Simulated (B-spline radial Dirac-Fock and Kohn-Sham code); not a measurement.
Neutral Bk. Computed with a radial B-spline solver: Dirac partial waves in the static Dirac–Fock field with Furness–McCarthy exchange, no polarisation or absorption.

A figure with this caption is to be made: «Differential cross section for elastic electron scattering and the Sherman function against angle at 497 eV, 3.71 keV and 6.16 keV, computed at the marked angles.» What will it show?

At 497 eV the cross section is 105 bohr²/sr at 5°, 0.36 at 90° and 1.3 at 175°, with minima near 40°, 80°, 120° and 150°; among the marked angles the Sherman function is largest in size at 80° (−0.47), though it can peak far more sharply between them at a deep minimum; the integral is 16.7 bohr². At 3.71 keV the cross section is 54.4 bohr²/sr at 5°, 0.039 at 90° and 0.27 at 175°, with minima near 80° and 130°; among the marked angles the Sherman function is largest in size at 125° (0.57), though it can peak far more sharply between them at a deep minimum; the integral is 6.97 bohr². At 6.16 keV the cross section is 40.5 bohr²/sr at 5°, 0.024 at 90° and 0.082 at 175°, with a minimum near 120°; among the marked angles the Sherman function is largest in size at 110° (0.41), though it can peak far more sharply between them at a deep minimum; the integral is 5.37 bohr².

Here it is:

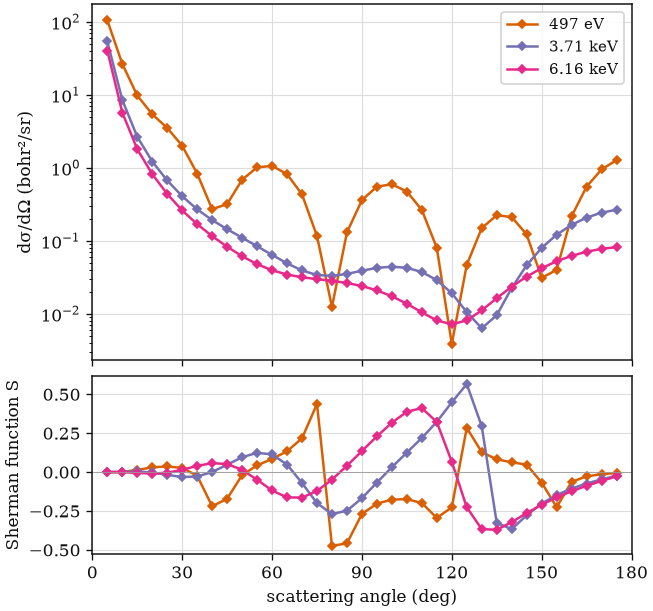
